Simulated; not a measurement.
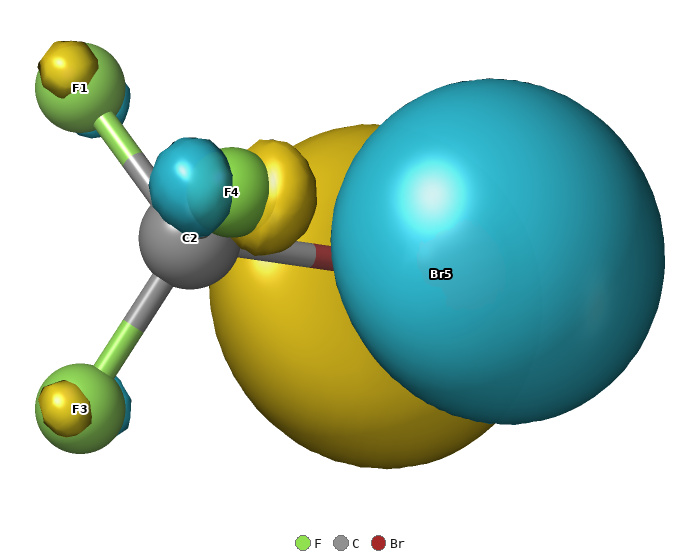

CBrF$_{3}$. The HOMO at ±0.15 Å⁻³ᐟ² (yellow and cyan are the two phases), seen at a tilt.

Geometry: PBE0-D4/def2-TZVP.

Method: RKS PBE0-D4/def2-TZVPP.

Input file:

```
crystal:
  periodic: [false, false, false]
  atoms:
    - {symbol: F, position_ang: [0.046811, 0.038951, 1.354191]}
    - {symbol: C, position_ang: [0.050751, -0.108160, 0.041611]}
    - {symbol: F, position_ang: [-0.694104, -1.152834, -0.272027]}
    - {symbol: F, position_ang: [1.289425, -0.333024, -0.357952]}
    - {symbol: Br, position_ang: [-0.642984, 1.481368, -0.807222]}
basis:
  gaussian: {orbitals: def2-TZVPP}
hamiltonian: {xc: pbe0, dispersion: d4}
output: {orbitals: {seedname: orbitals}}
```

Run with:

```sh
dft run in.yaml --threads 4 --pin off --events-out ev --progress --plain --max-ram 10444MiB
```

Where does this orbital lie, and at what energy?

It lies mainly on Br5 (about 90 %); largely a lone pair of Br5. It is one of a degenerate set, so its orientation is arbitrary. Its energy is −9.19 eV.

A run of the PBE0-D4/def2-TZVPP single point behind this (5 atoms in its input) took 1.4 s of wall time on 4 threads of Arm Neoverse V2. The host was shared, so the time is rough. The program was a development build.
